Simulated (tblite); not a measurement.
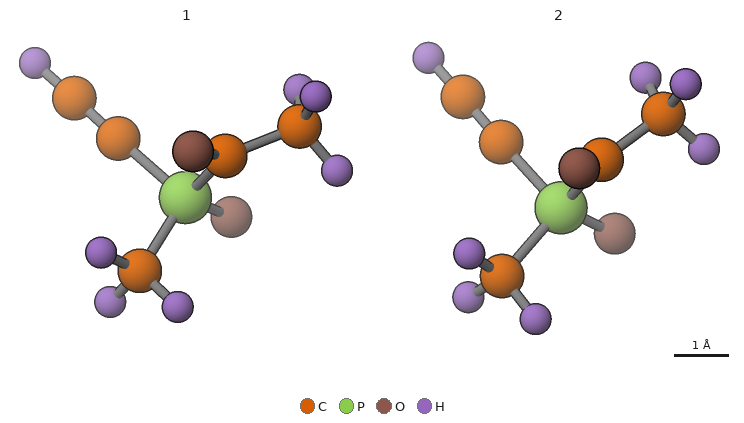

Two geometries of C$_{5}$H$_{7}$O$_{2}$P, drawn at one scale. One is the start of a relaxation, the other its converged end. A ball-and-stick model, seen at a tilt.

Theory: GFN2-xTB geometry optimisation, gas phase in tblite 0.8.0. 

> Which of the two is the end point?

Structure 2 is the relaxed one. The energy falls by 41.5 kJ/mol in 114 geometry steps. The atom that moves furthest after the best rigid fit is an H atom (0.55 Å). Largest moves by element: H 0.55 Å, O 0.45 Å, C 0.32 Å, P 0.21 Å. Some distances before and after: C–P 1.756 → 1.880 Å, C–P 1.773 → 1.824 Å, C–P 1.806 → 1.777 Å, C–O 1.227 → 1.199 Å. Among the angles between lasting bonds that change: C–P–O 103.9° → 114.6°, C–P–C 109.3° → 102.1°, O–P–C 118.9° → 113.2°. Groups turn about C–P by about 25°.

The GFN2-xTB geometry optimisation behind this (15 atoms in its input) took 0.7 s of wall time on one thread of Arm Neoverse V1, with a peak memory of 0.17 GiB. The host was shared with other jobs, which can slow a run.
